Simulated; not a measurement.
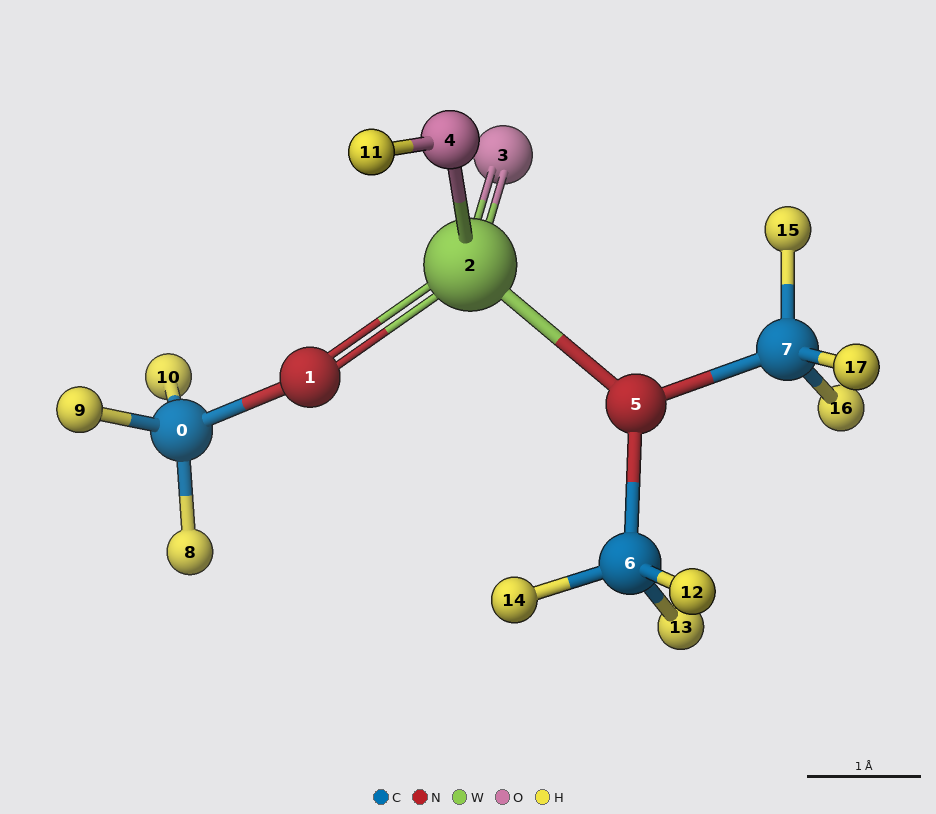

Starting geometry of the run. Atoms are numbered from 0, in the order of the input.

The calculation was set up as follows.

```yaml
crystal:
  periodic: [false, false, false]
  atoms:
    - {symbol: C, position_ang: [-1.077371, 2.873444, -0.114234]}
    - {symbol: N, position_ang: [-0.714657, 1.555181, -0.497132]}
    - {symbol: W, position_ang: [-0.959595, -0.177976, -0.618494]}
    - {symbol: O, position_ang: [-2.410115, -0.680449, 0.154732]}
    - {symbol: O, position_ang: [-1.000064, -0.710960, -2.452794]}
    - {symbol: N, position_ang: [0.555247, -0.979765, 0.294070]}
    - {symbol: C, position_ang: [1.779335, -0.347176, 0.725318]}
    - {symbol: C, position_ang: [0.457077, -2.364289, 0.711348]}
    - {symbol: H, position_ang: [-0.308604, 3.300503, 0.539287]}
    - {symbol: H, position_ang: [-1.154020, 3.521713, -0.993722]}
    - {symbol: H, position_ang: [-2.033486, 2.899480, 0.420041]}
    - {symbol: H, position_ang: [-0.755070, -0.126536, -3.171094]}
    - {symbol: H, position_ang: [2.651679, -0.853438, 0.292172]}
    - {symbol: H, position_ang: [1.877602, -0.392136, 1.818389]}
    - {symbol: H, position_ang: [1.797141, 0.696269, 0.415817]}
    - {symbol: H, position_ang: [-0.494298, -2.803325, 0.403306]}
    - {symbol: H, position_ang: [0.525280, -2.448592, 1.803569]}
    - {symbol: H, position_ang: [1.263920, -2.961948, 0.269400]}
basis:
  gaussian: {orbitals: def2-SVP}
hamiltonian: {xc: {name: revPBE}, dispersion: d3bj}
md: {timestep: 0.5 fs, n_steps: 30, ensemble: nvt_langevin, temperature: 500, initial_velocities: maxwell_boltzmann, friction: 0.01, seed: 980}
```

Command:

```sh
dft run in.yaml --threads 4 --pin off --events-out ev --progress --plain --max-ram 66560MiB --backend cuda --devices 0, --max-vram 37GiB
```

Result (its end):

```
mean field -12168.56925907 eV, -447.1866721185 hartree, gradient 6.9e-6 eV, S^2 0.000000; 0 other end points of the search recorded, 0 dependent functions left out
the calculation of the forces begins
reference -12168.56934330 eV, -447.1866752137 hartree; 36, 36 occupied and 144, 144 virtual orbitals, 1991 factors
1991 factors; their error is unknown
mean field -12168.56925907 eV, -447.1866721185 hartree, gradient 2.6e-5 eV, S^2 0.000000; 1 other end points of the search recorded, 0 dependent functions left out
the calculation of the forces begins
reference -12168.56934330 eV, -447.1866752137 hartree; 36, 36 occupied and 144, 144 virtual orbitals, 1991 factors
md step    30: t =    15.00 fs  T =   386.4 K  F+E_penalty+E_count = -12169.63865729 eV  E_kin = 0.899012 eV  (37 SCF iters, 9 dispersion substeps)
Total energy: -12169.63874151 eV, -447.2259748731 hartree
Atom 0 at    -1.101686     2.914848    -0.093835 Å, force    -1.496454    -0.907486    -2.216662 eV/Å
Atom 1 at    -0.572754     1.602709    -0.496360 Å, force    -0.997844    -0.919920     0.153726 eV/Å
Atom 2 at    -0.982702    -0.171587    -0.616270 Å, force     0.400058     0.441467     0.956406 eV/Å
Atom 3 at    -2.539023    -0.616498     0.139878 Å, force     1.648984     0.603933    -0.914686 eV/Å
Atom 4 at    -0.894680    -0.709034    -2.473224 Å, force     0.868323    -0.151869    -1.005474 eV/Å
Atom 5 at     0.560488    -1.033056     0.358116 Å, force    -1.030360     0.739036    -0.824694 eV/Å
Atom 6 at     1.802741    -0.366380     0.746977 Å, force    -0.040180     1.226092    -0.425559 eV/Å
Atom 7 at     0.470398    -2.432674     0.705599 Å, force    -0.196492    -0.606840     0.305609 eV/Å
Atom 8 at    -0.374445     3.369344     0.590715 Å, force    -0.008592     0.653133     0.050834 eV/Å
Atom 9 at    -1.391188     3.511367    -1.078341 Å, force     1.154440    -0.455082     1.555430 eV/Å
Atom 10 at    -2.137508     2.793049     0.339704 Å, force     0.651840     0.106792     0.455827 eV/Å
Atom 11 at    -0.205267    -0.633828    -3.212970 Å, force    -1.202562     0.135625     1.493853 eV/Å
Atom 12 at     2.716719    -0.926412     0.378350 Å, force    -0.492743     0.292913     0.337159 eV/Å
Atom 13 at     1.828850    -0.194898     1.848841 Å, force     0.271675    -0.431086     0.078868 eV/Å
Atom 14 at     1.811101     0.699829     0.325942 Å, force     0.070712    -1.187667     0.141617 eV/Å
Atom 15 at    -0.463581    -2.942551     0.386709 Å, force    -0.052811     0.363550    -0.240328 eV/Å
Atom 16 at     0.533492    -2.644362     1.785751 Å, force    -0.021097     0.313249     0.593318 eV/Å
Atom 17 at     1.301267    -3.013908     0.287644 Å, force     0.473102    -0.215840    -0.495243 eV/Å
Dipole moment:     0.774335     0.075160    -0.107644 e Å
```

The calculation finished and met its thresholds.

Cost: the calculation behind this (18 atoms in its input) took 49 s of wall time on one NVIDIA H100 GPU, with 4 threads of AMD EPYC 7R13. The host and GPU were shared with other jobs. The program was a development build.
